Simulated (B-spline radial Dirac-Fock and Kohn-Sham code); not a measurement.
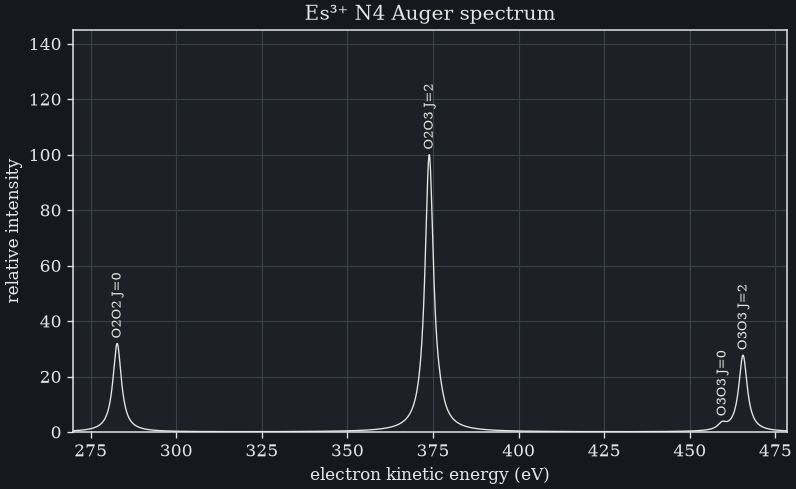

The Auger multiplet of an N4 hole with both final holes in O23, lines labelled by the leading pair of holes and J, broadened by 3.0 eV full width. Kinetic energies count from the vacuum level; very weak lines are left out. Lines are named by their largest jj component, which in light atoms can differ from the customary names. The figure is for Es³⁺ ([Rn] 5f10), inside a Watson sphere of charge −3 and radius 1.6 Å that stands in for a crystal. Computed with a B-spline radial atomic code: Dirac–Fock ΔSCF energies in intermediate coupling of the two holes, Coulomb rates, valence shells as spectators.

### How wide is the N4 level from this decay?

0.0220 eV from this multiplet.

### Which of the lines shown has the highest kinetic energy, and why?

N4-O3O3 J=2 at 465.5 eV: its two-hole final state is the least tightly bound of those shown, so the most energy is left to the electron.
